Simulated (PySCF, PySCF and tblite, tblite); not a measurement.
# C₅H₆BrF: conformers and averaged spectra, part 2 of 2

PySCF and tblite. Atoms count from 0.

## (8) Couplings, conformer 2: B3LYP/6-31G*+pcJ-1

The job: settings as JSON, then the geometry in Å.

```
{"job": {"xc": "B3LYP", "basis": {"default": "6-31G*", "H": "pcJ-1", "F": "pcJ-1"}, "nuclei": ["H", "F", "P", "Si", "B"], "kind": "j"}, "charge": 0, "multiplicity": 1}
C      1.644031    -1.045287     0.073465
C      0.427642    -1.140888     0.584078
C     -0.707938    -0.240924     0.289758
C     -0.826331     0.492297    -1.035784
C     -0.510371     1.247280     0.201689
F      0.722492     1.770483     0.356109
Br    -1.824782     2.433403     0.977330
H      2.418117    -1.738819     0.350223
H      1.928784    -0.276214    -0.623939
H      0.199940    -1.924561     1.293379
H     -1.643022    -0.548266     0.742332
H     -1.805489     0.606446    -1.474973
H     -0.027460     0.365537    -1.751396
```

Standard output:

```text
coarse grid: 53368 points
cycle   1  E = -2867.7189652090  dE = -3.751e-02  |g| = 6.155e-01  |ddm| = 3.350e+00
cycle   2  E = -2867.6384480919  dE =  8.052e-02  |g| = 9.177e-01  |ddm| = 1.070e+00
cycle   3  E = -2867.7944738193  dE = -1.560e-01  |g| = 1.066e-01  |ddm| = 6.826e-01
cycle   4  E = -2867.7967969965  dE = -2.323e-03  |g| = 4.024e-02  |ddm| = 1.369e-01
cycle   5  E = -2867.7971742417  dE = -3.772e-04  |g| = 1.344e-02  |ddm| = 5.230e-02
cycle   6  E = -2867.7972164469  dE = -4.221e-05  |g| = 5.007e-03  |ddm| = 1.591e-02
cycle   7  E = -2867.7972224849  dE = -6.038e-06  |g| = 1.048e-03  |ddm| = 5.203e-03
final grid: 112952 points
cycle   8  E = -2867.7972290012  dE =  2.138e-07  |g| = 1.480e-03  |ddm| = 3.005e-03
cycle   9  E = -2867.7972281987  dE =  8.025e-07  |g| = 2.317e-03  |ddm| = 3.669e-03
cycle  10  E = -2867.7972294934  dE = -1.295e-06  |g| = 2.990e-04  |ddm| = 2.175e-03
cycle  11  E = -2867.7972295141  dE = -2.073e-08  |g| = 3.332e-05  |ddm| = 2.967e-04
cycle  12  E = -2867.7972295144  dE = -2.674e-10  |g| = 8.177e-06  |ddm| = 4.129e-05
converged SCF energy = -2867.7972295144

Indirect spin-spin couplings (Hz)
  i      j    bonds     total        FC       PSO       DSO        SD
  5 F    7 H    5      0.741     0.738     0.755    -0.557    -0.195
  5 F    8 H    5      5.291     4.438    -1.219     1.791     0.281
  5 F    9 H    4     -0.857    -0.214     0.362    -0.933    -0.072
  5 F   10 H    3      1.399     1.986     0.954    -1.620     0.079
  5 F   11 H    3      7.280     7.944     0.724    -1.637     0.249
  5 F   12 H    3     15.936    14.823     1.666     0.458    -1.010
  7 H    8 H    2     -1.502    -0.923     2.635    -3.214         -
  7 H    9 H    3     12.560    13.010     0.098    -0.548         -
  7 H   11 H    5     -0.526    -0.129     0.976    -1.373         -
  7 H   12 H    5     -0.214     0.019     0.505    -0.738         -
  8 H    9 H    3     17.567    19.090     1.597    -3.119         -
  8 H   10 H    4     -1.067    -0.566     1.178    -1.678         -
  8 H   11 H    5     -0.334    -0.132     0.683    -0.885         -
  8 H   12 H    5      0.684    -0.253    -1.922     2.859         -
  9 H   10 H    3      9.170     8.734    -0.143     0.579         -
  9 H   11 H    4     -0.206     0.127     1.022    -1.356         -
  9 H   12 H    4     -0.609    -0.148     0.977    -1.437         -
 10 H   11 H    3     13.341    12.825     0.110     0.406         -
 10 H   12 H    3      8.640     9.183     1.815    -2.358         -
 11 H   12 H    2     -9.860    -9.594     2.121    -2.387         -
```

It took 29 s on 1 thread of Arm Neoverse V2, shared host; peak memory 1 GiB.

In short: HOMO -6.90 eV, LUMO -0.62 eV; dipole 2.26 D.

## (9) Averages: properties at KT3/pcSseg-1 in acetone

The job: settings as JSON, then the geometry in Å.

```
{"job": {"study": "conf", "smiles": "C=C[C@@H]1C[C@@]1(F)Br", "search": {"seed": 8549, "n_embed": 60, "ff_keep": 14, "window": 4.0, "nmax": 7, "temps": [180, 220, 250, 298.15, 400], "t_ref": 298.15, "order": 0.0005, "w0": 100.0}, "level": {"nmr": {"xc": "KT3", "basis": "pcSseg-1", "solvent": "acetone"}, "sp": {"xc": "PBE0", "basis": "def2-SVP", "solvent": "acetone"}, "j": {"xc": "B3LYP", "basis": {"default": "6-31G*", "H": "pcJ-1", "F": "pcJ-1"}, "nuclei": ["H", "F", "P", "Si", "B"]}}, "kind": "conf"}, "charge": 0, "multiplicity": 1}
C      2.167521     0.296855     0.884837
C      1.112647     0.308090     0.088363
C     -0.194946    -0.255721     0.465008
C     -1.085273    -0.884961    -0.594064
C     -1.451762     0.423990     0.003146
F     -1.361293     1.533535    -0.761074
Br    -2.964063     0.564758     1.195702
H      3.108496     0.719523     0.581230
H      2.130459    -0.137625     1.870002
H      1.164593     0.753717    -0.895689
H     -0.229959    -0.694652     1.455136
H     -1.666679    -1.755278    -0.332465
H     -0.734129    -0.871745    -1.615838
```

Standard output:

```text
conformer  sym    E(xTB)   E(DFT)   G(298.15 K)  weight  dipole/D
    1     C1      0.000    0.000    0.000   0.9707    2.528
    2     C1      1.235    1.926    2.075   0.0293    2.528

mean shielding (ppm) by class
class atoms           180 K      220 K      250 K   298.15 K      400 K
  0 C  0             71.153     71.166      71.18     71.211     71.296
  1 C  1             53.143     53.159     53.177     53.217     53.325
  2 C  2            145.274    145.307    145.345    145.426    145.651
  3 C  3            156.529    156.526    156.522    156.514    156.493
  4 C  4             76.819     76.822     76.825     76.832     76.851
  5 F  5            319.325    319.338    319.353    319.385    319.473
  6 Br 6           1920.031   1919.954   1919.865   1919.674   1919.144
  7 H  7              26.24      26.24     26.241     26.243     26.247
  8 H  8             26.113     26.117      26.12     26.128      26.15
  9 H  9             26.039     26.034     26.027     26.013     25.975
 10 H  10            29.316     29.316     29.316     29.315     29.315
 11 H  11             29.88      29.88      29.88     29.879     29.877
 12 H  12            30.007     30.007     30.007     30.006     30.006
```

Wall time 1.7 min (1 thread of Arm Neoverse V2, shared host). This counts the runs that the step sums up.

The search (ETKDG and KDG, MMFF94s, GFN2-xTB) embedded 60 structures, kept 3 distinct ones after the force field and 2 after xTB; 2 were carried on (window 4.0 kcal/mol at the search's own energies). Energies: PBE0/def2-SVP in acetone with D3(BJ).

Conformer by conformer (298 K):

| no. | group | mirror pair | ΔE xTB | ΔE DFT | ΔG | weight (%) | μ (D) | C0–C1–C2–C3 (°) | A, B, C (GHz) |
| --- | --- | --- | --- | --- | --- | --- | --- | --- | --- |
| 1 | C1 | no | 0.00 | 0.00 | 0.00 | 97.1 | 2.53 | -147 | 3.69, 0.91, 0.86 |
| 2 | C1 | no | 1.24 | 1.93 | 2.08 | 2.9 | 2.53 | 28 | 4.54, 0.94, 0.89 |

Energies in kcal/mol. ΔG holds xTB vibrations and rotation, symmetry numbers and mirror pairs.

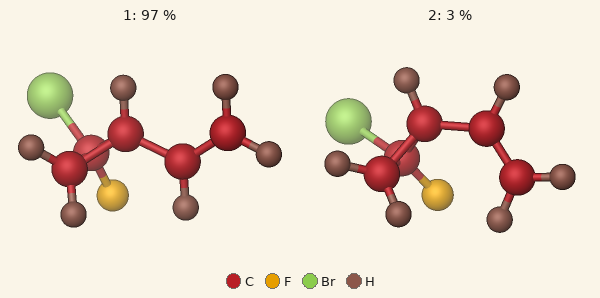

The conformers with their weights.

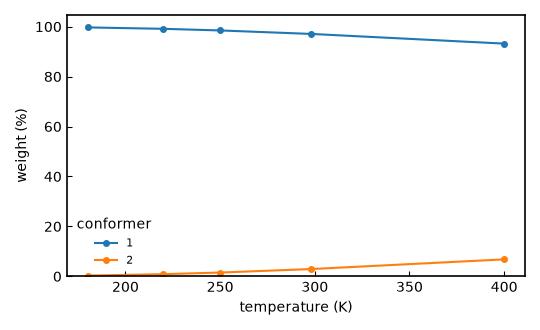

Weights against temperature.

Other ways of weighting, at the same temperature:

| scheme | 1 | 2 | mean μ (D) |
| --- | --- | --- | --- |
| DFT free energy | 97 | 3 | 2.53 |
| DFT energy, symmetry counted | 96 | 4 | 2.53 |
| DFT energy alone | 96 | 4 | 2.53 |
| xTB energy, symmetry counted | 89 | 11 | 2.53 |
| xTB free energy | 91 | 9 | 2.53 |
| lowest conformer only | 100 | 0 | 2.53 |
| equal weights | 50 | 50 | 2.53 |
| conformers found from three starts alone | 100 | 0 | 2.53 |

Shifts against references run at the same level ($^{1}$H TMS 31.74, $^{13}$C TMS 185.5 ppm of shielding), by class of atoms, at 298 K:

| atoms | environment | no. 1 | no. 2 | average |
| --- | --- | --- | --- | --- |
| C1 | alkene CH | 132.4 | 129.6 | 132.3 |
| C0 | terminal =CH2 carbon | 114.4 | 112.2 | 114.3 |
| C4 | three-membered-ring carbon bearing a halogen | 108.7 | 108.2 | 108.7 |
| C2 | three-membered-ring carbon | 40.3 | 34.4 | 40.1 |
| C3 | three-membered-ring carbon | 29.0 | 29.5 | 29.0 |
| H9 | hydrogen on an alkene CH | 5.70 | 6.68 | 5.73 |
| H8 | hydrogen on a terminal =CH2 carbon | 5.63 | 5.06 | 5.61 |
| H7 | hydrogen on a terminal =CH2 carbon | 5.50 | 5.39 | 5.50 |
| H10 | hydrogen on a three-membered-ring carbon | 2.42 | 2.44 | 2.42 |
| H11 | hydrogen on a three-membered-ring carbon | 1.86 | 1.90 | 1.86 |
| H12 | hydrogen on a three-membered-ring carbon | 1.73 | 1.74 | 1.73 |
| F5 | fluorine on an sp3 carbon | 319.3 (σ) | 321.6 (σ) | 319.4 (σ) |
| Br6 | bromine bonded to C | 1920 (σ) | 1906 (σ) | 1920 (σ) |

Couplings (Hz, B3LYP/6-31G*+pcJ-1; one pair named for each class), from conformers that hold 100 % of the weight:

| pair | bonds | no. 1 | no. 2 | average |
| --- | --- | --- | --- | --- |
| H11–H12 | 2 | -9.8 | -9.9 | -9.8 |
| F5–H12 | 3 | 17.9 | 15.9 | 17.8 |
| H8–H9 | 3 | 16.5 | 17.6 | 16.6 |
| H10–H11 | 3 | 12.7 | 13.3 | 12.7 |
| H7–H9 | 3 | 11.6 | 12.6 | 11.7 |
| H9–H10 | 3 | 9.4 | 9.2 | 9.4 |
| H10–H12 | 3 | 8.0 | 8.6 | 8.0 |
| F5–H11 | 3 | 5.8 | 7.3 | 5.9 |
| F5–H9 | 4 | 3.7 | -0.9 | 3.5 |
| H7–H10 | 4 | -0.7 | 0.0 | -0.7 |
| H9–H11 | 4 | -0.6 | -0.2 | -0.6 |

Effective distances for nuclear Overhauser effects, ⟨r⁻⁶⟩^(−1/6) over all pairs of two classes (Å): H11···H12 1.82; H7···H8 1.83; H7···H9 2.44; H8···H10 2.47; H10···H11 2.53; H9···H12 2.61; H9···H10 3.04; H8···H9 3.06.

## (10) Shieldings, conformer 1: revPBE/pcSseg-1 in dichloromethane

The job: settings as JSON, then the geometry in Å.

```
{"job": {"xc": "revPBE", "basis": "pcSseg-1", "solvent": "dichloromethane", "kind": "nmr", "pop": false}, "charge": 0, "multiplicity": 1}
C      2.170640     0.285079     0.873716
C      1.097733     0.333710     0.097147
C     -0.206463    -0.243834     0.480003
C     -1.082108    -0.885616    -0.585266
C     -1.463130     0.415741     0.006744
F     -1.324251     1.494298    -0.782012
Br    -2.985388     0.592011     1.166153
H      3.112223     0.720409     0.569607
H      2.160108    -0.190766     1.845952
H      1.129785     0.818021    -0.874069
H     -0.246551    -0.698358     1.466343
H     -1.645082    -1.768281    -0.313354
H     -0.721905    -0.871929    -1.606671
```

Standard output:

```text
coarse grid: 53368 points
cycle   1  E = -2867.3813600756  dE = -3.415e-01  |g| = 1.014e+00  |ddm| = 3.464e+00
cycle   2  E = -2867.2348513682  dE =  1.465e-01  |g| = 1.168e+00  |ddm| = 1.399e+00
cycle   3  E = -2867.4515295306  dE = -2.167e-01  |g| = 3.582e-01  |ddm| = 1.192e+00
cycle   4  E = -2867.4731942215  dE = -2.166e-02  |g| = 1.186e-01  |ddm| = 3.185e-01
cycle   5  E = -2867.4759371481  dE = -2.743e-03  |g| = 3.493e-02  |ddm| = 1.405e-01
cycle   6  E = -2867.4762107832  dE = -2.736e-04  |g| = 1.579e-02  |ddm| = 4.376e-02
cycle   7  E = -2867.4762743505  dE = -6.357e-05  |g| = 2.474e-03  |ddm| = 1.422e-02
cycle   8  E = -2867.4762756767  dE = -1.326e-06  |g| = 1.119e-03  |ddm| = 2.953e-03
final grid: 112952 points
cycle   9  E = -2867.4762116522  dE =  4.072e-07  |g| = 1.798e-03  |ddm| = 3.149e-03
cycle  10  E = -2867.4762101815  dE =  1.471e-06  |g| = 3.057e-03  |ddm| = 3.988e-03
cycle  11  E = -2867.4762123747  dE = -2.193e-06  |g| = 3.973e-04  |ddm| = 2.593e-03
cycle  12  E = -2867.4762124158  dE = -4.106e-08  |g| = 4.481e-05  |ddm| = 3.293e-04
cycle  13  E = -2867.4762124163  dE = -5.148e-10  |g| = 1.069e-05  |ddm| = 5.409e-05
converged SCF energy = -2867.4762124163

GIAO shielding tensors (ppm)
atom      isotropic    diamagn.    paramagn.     s11        s22        s33       span
  0 C       61.646     252.168    -190.521    -46.100     74.090    156.949    203.049
  1 C       41.932     250.933    -209.001    -72.000     49.466    148.331    220.330
  2 C      141.902     249.443    -107.541     98.958    140.364    186.384     87.426
  3 C      153.067     251.511     -98.444    120.963    157.284    180.955     59.992
  4 C       73.062     242.880    -169.818     37.360     61.402    120.424     83.064
  5 F      318.782     472.960    -154.178    225.740    282.873    447.732    221.992
  6 Br    1924.691    3121.584   -1196.893   1058.936   1766.874   2948.263   1889.327
  7 H       26.030      28.615      -2.585     22.888     25.196     30.006      7.118
  8 H       25.874      30.587      -4.713     22.135     25.326     30.161      8.026
  9 H       25.754      31.082      -5.328     23.058     23.718     30.487      7.430
 10 H       29.295      31.857      -2.561     23.721     29.838     34.328     10.608
 11 H       29.895      29.990      -0.095     24.811     28.202     36.673     11.862
 12 H       30.058      30.242      -0.184     25.657     27.736     36.779     11.122
```

It took 14 s on 1 thread of Arm Neoverse V2, shared host; peak memory 0.77 GiB.

In short: HOMO -6.05 eV, LUMO -1.31 eV; dipole 2.31 D.

## (11) Shieldings, conformer 2: revPBE/pcSseg-1 in dichloromethane

The job: settings as JSON, then the geometry in Å.

```
{"job": {"xc": "revPBE", "basis": "pcSseg-1", "solvent": "dichloromethane", "kind": "nmr", "pop": false}, "charge": 0, "multiplicity": 1}
C      1.650110    -1.020808     0.092681
C      0.422835    -1.141384     0.579806
C     -0.714066    -0.237464     0.294772
C     -0.836034     0.489067    -1.034848
C     -0.518216     1.244865     0.196245
F      0.734539     1.711812     0.311865
Br    -1.782478     2.457524     0.988585
H      2.428138    -1.724096     0.355482
H      1.942011    -0.226444    -0.580116
H      0.182952    -1.954666     1.258835
H     -1.654994    -0.546972     0.740300
H     -1.823035     0.586990    -1.467110
H     -0.036151     0.362064    -1.754226
```

Standard output:

```text
coarse grid: 53368 points
cycle   1  E = -2867.3768208794  dE = -3.362e-01  |g| = 1.013e+00  |ddm| = 3.470e+00
cycle   2  E = -2867.2291021956  dE =  1.477e-01  |g| = 1.168e+00  |ddm| = 1.406e+00
cycle   3  E = -2867.4470023979  dE = -2.179e-01  |g| = 3.563e-01  |ddm| = 1.202e+00
cycle   4  E = -2867.4686282056  dE = -2.163e-02  |g| = 1.187e-01  |ddm| = 3.161e-01
cycle   5  E = -2867.4713682351  dE = -2.740e-03  |g| = 3.516e-02  |ddm| = 1.354e-01
cycle   6  E = -2867.4716483922  dE = -2.802e-04  |g| = 1.516e-02  |ddm| = 4.134e-02
cycle   7  E = -2867.4717063311  dE = -5.794e-05  |g| = 2.639e-03  |ddm| = 1.380e-02
cycle   8  E = -2867.4717078369  dE = -1.506e-06  |g| = 1.115e-03  |ddm| = 3.089e-03
final grid: 112952 points
cycle   9  E = -2867.4716925703  dE =  4.460e-07  |g| = 1.845e-03  |ddm| = 3.674e-03
cycle  10  E = -2867.4716908988  dE =  1.672e-06  |g| = 3.226e-03  |ddm| = 4.353e-03
cycle  11  E = -2867.4716933326  dE = -2.434e-06  |g| = 3.923e-04  |ddm| = 2.869e-03
cycle  12  E = -2867.4716933723  dE = -3.966e-08  |g| = 4.431e-05  |ddm| = 3.257e-04
cycle  13  E = -2867.4716933728  dE = -5.143e-10  |g| = 9.446e-06  |ddm| = 5.004e-05
converged SCF energy = -2867.4716933728

GIAO shielding tensors (ppm)
atom      isotropic    diamagn.    paramagn.     s11        s22        s33       span
  0 C       63.428     255.367    -191.939    -44.225     65.149    169.361    213.585
  1 C       45.041     249.720    -204.679    -65.798     45.006    155.915    221.713
  2 C      148.010     251.596    -103.586    103.948    153.223    186.859     82.911
  3 C      151.565     251.517     -99.953    123.542    148.862    182.290     58.748
  4 C       73.750     240.982    -167.232     38.257     65.589    117.405     79.149
  5 F      319.927     473.609    -153.682    243.270    276.602    439.910    196.641
  6 Br    1911.266    3121.636   -1210.371   1074.496   1703.438   2955.862   1881.366
  7 H       26.095      28.499      -2.404     23.888     25.270     29.128      5.240
  8 H       26.410      32.372      -5.962     22.444     24.823     31.965      9.522
  9 H       24.799      29.871      -5.072     22.595     24.510     27.293      4.699
 10 H       29.295      31.058      -1.763     22.752     29.544     35.589     12.837
 11 H       29.810      29.888      -0.078     24.518     28.160     36.750     12.232
 12 H       30.057      30.824      -0.767     25.662     28.379     36.130     10.468
```

It took 14 s on 1 thread of Arm Neoverse V2, shared host; peak memory 0.77 GiB.

Key values: HOMO -6.04 eV, LUMO -1.36 eV; dipole 2.31 D.

## (12) The ensemble: properties at revPBE/pcSseg-1 in dichloromethane

The job: settings as JSON, then the geometry in Å.

```
{"job": {"study": "conf", "smiles": "C=C[C@@H]1C[C@@]1(F)Br", "search": {"seed": 8549, "n_embed": 60, "ff_keep": 14, "window": 4.0, "nmax": 7, "temps": [180, 220, 250, 298.15, 400], "t_ref": 298.15, "order": 0.0005, "w0": 100.0}, "level": {"nmr": {"xc": "revPBE", "basis": "pcSseg-1", "solvent": "dichloromethane"}, "alter": {"geometry": "GFN1-xTB"}, "change": "revPBE/pcSseg-1; solvent dichloromethane; GFN1-xTB geometries", "top": 4}, "kind": "conf"}, "charge": 0, "multiplicity": 1}
C      2.170640     0.285079     0.873716
C      1.097733     0.333710     0.097147
C     -0.206463    -0.243834     0.480003
C     -1.082108    -0.885616    -0.585266
C     -1.463130     0.415741     0.006744
F     -1.324251     1.494298    -0.782012
Br    -2.985388     0.592011     1.166153
H      3.112223     0.720409     0.569607
H      2.160108    -0.190766     1.845952
H      1.129785     0.818021    -0.874069
H     -0.246551    -0.698358     1.466343
H     -1.645082    -1.768281    -0.313354
H     -0.721905    -0.871929    -1.606671
```

Standard output:

```text
conformer  sym    E(xTB)   E(DFT)   G(298.15 K)  weight  dipole/D
    1     C1      0.000    0.000    0.000   0.9775    2.307
    2     C1      1.235    2.085    2.234   0.0225    2.309

mean shielding (ppm) by class
class atoms           180 K      220 K      250 K   298.15 K      400 K
  0 C  0              61.65     61.657     61.666     61.687     61.747
  1 C  1             41.939     41.951     41.967     42.002     42.108
  2 C  2            141.914    141.939     141.97     142.04    142.246
  3 C  3            153.064    153.058    153.051    153.034    152.983
  4 C  4             73.063     73.066     73.069     73.077     73.101
  5 F  5            318.784    318.789    318.795    318.808    318.846
  6 Br 6           1924.664   1924.609   1924.542   1924.389   1923.934
  7 H  7              26.03     26.031     26.031     26.032     26.034
  8 H  8             25.875     25.877      25.88     25.886     25.904
  9 H  9             25.753     25.749     25.744     25.733     25.701
 10 H  10            29.295     29.295     29.295     29.295     29.295
 11 H  11            29.895     29.895     29.894     29.893      29.89
 12 H  12            30.058     30.058     30.058     30.058     30.058
```

Wall time 29 s (1 thread of Arm Neoverse V2, shared host). This counts the runs that the step sums up.

Against the first level, at 298 K (shieldings, ppm; largest changes first):

| atoms | KT3/pcSseg-1 in acetone | revPBE/pcSseg-1 in dichloromethane | change |
| --- | --- | --- | --- |
| C1 | 53.2 | 42.0 | -11.2 |
| C0 | 71.2 | 61.7 | -9.5 |
| Br6 | 1920 | 1924 | +5 |
| C4 | 76.8 | 73.1 | -3.8 |
| C3 | 156.5 | 153.0 | -3.5 |
| C2 | 145.4 | 142.0 | -3.4 |
| F5 | 319.4 | 318.8 | -0.6 |
| H9 | 26.01 | 25.73 | -0.28 |
| H8 | 26.13 | 25.89 | -0.24 |
| H7 | 26.24 | 26.03 | -0.21 |

Weights: from PBE0/def2-SVP in acetone energies 1: 97 %, 2: 3 %; from revPBE/pcSseg-1 in dichloromethane energies 1: 98 %, 2: 2 % (with a dispersion term where the level has one and the same thermal terms, so they don't follow from the SCF energies alone). Times: 1.7 min and 29 s.

## (13) Summary of results

This closing draws on all 2 parts.

```
                                          quantity                                                value
                                        conformers  2; the first in weight is no. 1 (C1), 97 % at 298 K
                           root-mean-square dipole                                               2.53 D
averaged $^{13}$C shifts (KT3/pcSseg-1 in acetone)                  132.3, 114.3, 108.7, 40.1, 29.0 ppm
 averaged $^{1}$H shifts (KT3/pcSseg-1 in acetone)               5.73, 5.61, 5.50, 2.42, 1.86, 1.73 ppm
```

In words: At 298 K conformer 1 holds 97 % of the ensemble (100 % at 180 K, 93 % at 400 K). Spin-orbit coupling is left out, which matters at and beside the heavy atoms. Going from KT3/pcSseg-1 in acetone to revPBE/pcSseg-1 in dichloromethane moves C1 most, by 11.2 ppm of raw shielding (the geometries differ too); the energies behind both averages, dispersion terms included where typed, rank the same conformer first.
